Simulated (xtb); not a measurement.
# GFN0-xTB run of C3H3BrO (SMILES BrC1=CCO1)

Aim: the vertical singlet–triplet gap of C3H3BrO at GFN0-xTB, from 2 runs. 

The calculation is run with xtb 6.7.1.

12 further runs of the same task are left out: 12 set aside as unsound or not needed.

### 1 The system as given

C3H3BrO has 8 atoms, charge 0, and is taken as a singlet. SMILES: `BrC1=CCO1`. The shape is that of a GFN2-xTB optimisation.

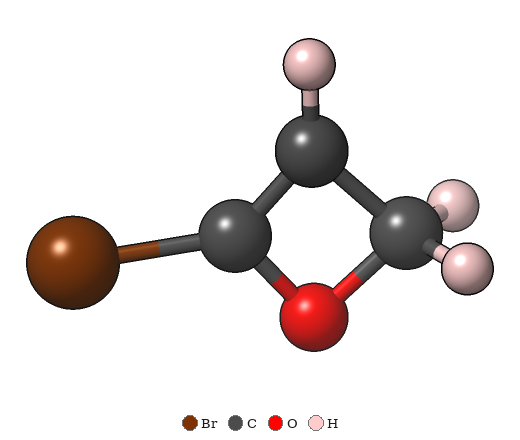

Viewed from a chosen angle; bromine brown, carbon dark grey, oxygen red, hydrogen pink.

### 2 Energy and forces at GFN0-xTB

File xcontrol:

```
$chrg 0
$spin 0
$end
```

File input.xyz:

```xyz
8
C3H3BrO
Br    -1.20641000     0.72791000     2.48005000
C     -0.44108000     0.22651000     0.86384000
C      0.49480000     0.66750000     0.01918000
C      0.16607000    -0.54217000    -0.81585000
O     -0.81653000    -0.90303000     0.18143000
H      1.17132000     1.48745000    -0.05319000
H      0.93796000    -1.30565000    -0.89608000
H     -0.30612000    -0.35852000    -1.77938000
```

Started as:

```bash
$ xtb --input xcontrol --gfn 0 --grad -- input.xyz > input.out 2> xtb.err
```

The log of the run:

```text
* xtb version 6.7.1
[...]
          :  # basis functions                  32          :
[...]
          :  # electrons                        28          :
[...]
 Zeroth order Hamiltonian       ...        0 min,  0.000 sec ( 12.882%)
[...]
         ::                     SUMMARY                     ::
         :::::::::::::::::::::::::::::::::::::::::::::::::::::
         :: total energy             -14.840809995805 Eh    ::
         :: gradient norm              0.038272802020 Eh/a0 ::
         :: HOMO-LUMO gap              3.988454539043 eV    ::
         ::.................................................::
         :: H0 energy                -14.920990240194 Eh    ::
         :: repulsion energy           0.144394057795 Eh    ::
         :: electrostat energy        -0.038065728824 Eh    ::
         :: -> Gsolv                   0.000000000000 Eh    ::
         ::    -> Gsasa                0.000000000000 Eh    ::
         ::    -> Gshift               0.000000000000 Eh    ::
         :: dispersion energy         -0.002029559618 Eh    ::
         :: short-range corr.         -0.024118524964 Eh    ::
         :: add. restraining           0.000000000000 Eh    ::
         :: total charge               0.000000000000 e     ::
         :::::::::::::::::::::::::::::::::::::::::::::::::::::
[...]
        14        2.0000           -0.3934051             -10.7051 (HOMO)
        15                         -0.2468321              -6.7166 (LUMO)
[...]
     #   Z          covCN         q      C6AA      α(0)
     1  35 Br       0.954    -0.243   187.297    22.081
     2   6 C        3.357     0.423    19.179     6.887
     3   6 C        3.000    -0.336    39.510    10.279
     4   6 C        4.276     0.179    19.829     6.404
     5   8 O        1.806    -0.333    19.401     5.961
     6   1 H        0.927     0.181     1.201     1.713
     7   1 H        0.925     0.065     2.146     2.291
     8   1 H        0.925     0.065     2.146     2.291
[...]
     #   Z sym  total        # sym  WBO       # sym  WBO       # sym  WBO
 ---------------------------------------------------------------------------
     1  35 Br   1.310 --     2 C    1.073     3 C    0.127
     2   6 C    3.910 --     3 C    1.690     1 Br   1.073     5 O    1.073
     3   6 C    3.929 --     2 C    1.690     4 C    1.004     6 H    0.970
                             5 O    0.141     1 Br   0.127
     4   6 C    3.948 --     3 C    1.004     8 H    0.965     7 H    0.965
                             5 O    0.955
     5   8 O    2.271 --     2 C    1.073     4 C    0.955     3 C    0.141
     6   1 H    0.987 --     3 C    0.970
     7   1 H    0.999 --     4 C    0.965
     8   1 H    0.999 --     4 C    0.965
 ---------------------------------------------------------------------------
[...]
          | TOTAL ENERGY              -14.840809995805 Eh   |
          | GRADIENT NORM               0.038272802020 Eh/α |
          | HOMO-LUMO GAP               3.988454539043 eV   |
           -------------------------------------------------
[...]
```

Standard error:

```text
normal termination of xtb
```

Wall time 0.034 s (1 thread of Intel Xeon Platinum 8259CL at 2.50GHz (Skylake/Cascade Lake), shared host).

### 3 The triplet, same level

File input.xyz:

```xyz
8
start
Br    -1.206410     0.727910     2.480050
C     -0.441080     0.226510     0.863840
C      0.494800     0.667500     0.019180
C      0.166070    -0.542170    -0.815850
O     -0.816530    -0.903030     0.181430
H      1.171320     1.487450    -0.053190
H      0.937960    -1.305650    -0.896080
H     -0.306120    -0.358520    -1.779380
```

Started as:

```bash
$ xtb input.xyz --gfn 0 --chrg 0 --uhf 2 --grad > input.out 2> xtb.err
```

The log of the run, shortened:

```text
* xtb version 6.7.1
[...]
          :  # basis functions                  32          :
[...]
          :  # electrons                        28          :
[...]
 Zeroth order Hamiltonian       ...        0 min,  0.000 sec ( 12.113%)
[...]
         ::                     SUMMARY                     ::
         :::::::::::::::::::::::::::::::::::::::::::::::::::::
         :: total energy             -14.694237502533 Eh    ::
         :: gradient norm              0.224995316027 Eh/a0 ::
         :: HOMO-LUMO gap              0.424971620982 eV    ::
         ::.................................................::
         :: H0 energy                -14.774417746922 Eh    ::
         :: repulsion energy           0.144394057795 Eh    ::
         :: electrostat energy        -0.038065728824 Eh    ::
         :: -> Gsolv                   0.000000000000 Eh    ::
         ::    -> Gsasa                0.000000000000 Eh    ::
         ::    -> Gshift               0.000000000000 Eh    ::
         :: dispersion energy         -0.002029559618 Eh    ::
         :: short-range corr.         -0.024118524964 Eh    ::
         :: add. restraining           0.000000000000 Eh    ::
         :: total charge               0.000000000000 e     ::
         :::::::::::::::::::::::::::::::::::::::::::::::::::::
[...]
        15        0.9997           -0.2468321              -6.7166 (HOMO)
        16        0.0003           -0.2312147              -6.2917 (LUMO)
[...]
          | TOTAL ENERGY              -14.694237502533 Eh   |
          | GRADIENT NORM               0.224995316027 Eh/α |
          | HOMO-LUMO GAP               0.424971620982 eV   |
           -------------------------------------------------
[...]
```

Standard error:

```text
normal termination of xtb
```

It took 0.034 s on 1 thread of Intel Xeon Platinum 8259CL at 2.50GHz (Skylake/Cascade Lake), shared host.

### 4 Summary of results

Level: GFN0-xTB.

| quantity | value |
| --- | --- |
| singlet: total energy | -14.84081 Eh |
| singlet: dipole moment | 1.10 D |
| singlet: HOMO energy | -10.71 eV |
| singlet: LUMO energy | -6.72 eV |
| singlet: HOMO–LUMO gap | 3.99 eV |
| singlet: dispersion energy | -5.33 kJ/mol |
| singlet: largest force on an atom | 1.630 eV/Å |
| singlet: mean polarisability (D4 model) | 57.9 bohr³ |
| triplet: total energy | -14.69424 Eh |
| triplet: dipole moment | 2.58 D |
| triplet: HOMO energy (partly filled) | -6.72 eV |
| triplet: LUMO energy | -6.29 eV |
| triplet: dispersion energy | -5.33 kJ/mol |
| triplet: largest force on an atom | 8.234 eV/Å |
| triplet: mean polarisability (D4 model) | 57.9 bohr³ |
| vertical energy of the triplet above the singlet | 3.988 eV |

What this shows: The method runs without spin polarisation, so open shells lack the exchange term that lowers high spin: such gaps come out too high and can have the wrong sign. The largest force (singlet) is 1.63 eV/Å: the shape isn't a stationary point for this species at this level. At this shape the triplet lies 3.99 eV (385 kJ/mol) above the singlet.
